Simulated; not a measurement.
```xyz
7
charge 0, multiplicity 1
C    -0.4125   -0.7555   -1.5224
C     0.3041    0.1854   -1.7108
H    -1.0462   -1.5943   -1.3522
H     0.9448    1.0202   -1.8751
Se    0.5243   -0.0246    1.8446
H    -0.6288    0.7533    1.3846
H     0.3143    0.4153    3.2311
```

What structure does this define?

Formula C2H4Se. As SMILES it reads `C#C.[SeH2]`. Judged by distances it falls into 2 fragments: C2H2, H2Se. It has no ring. Among its groups: alkyne. The point group is Cs. Coordination: 2 C linear; 1 Se bent.

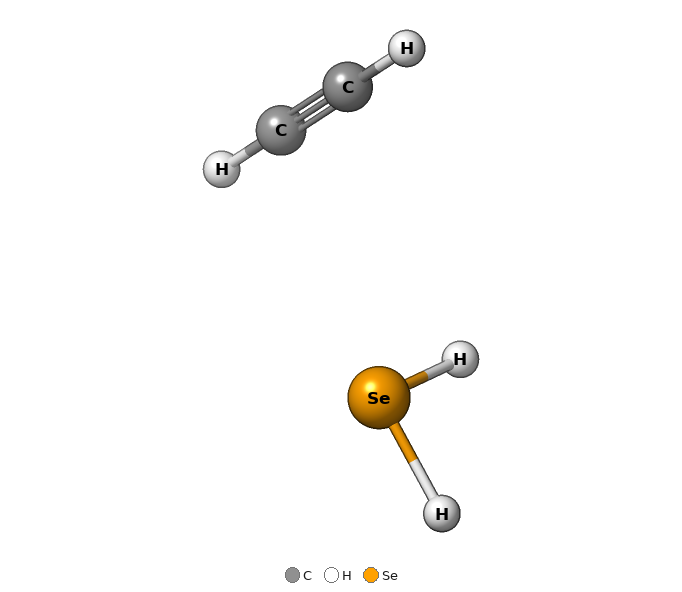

The picture comes from a calculation with the program.

Cost: the run behind this (7 atoms in its input) took 3.2 s of wall time on 4 threads of Arm Neoverse V2. The host was shared, and the program was a development build.
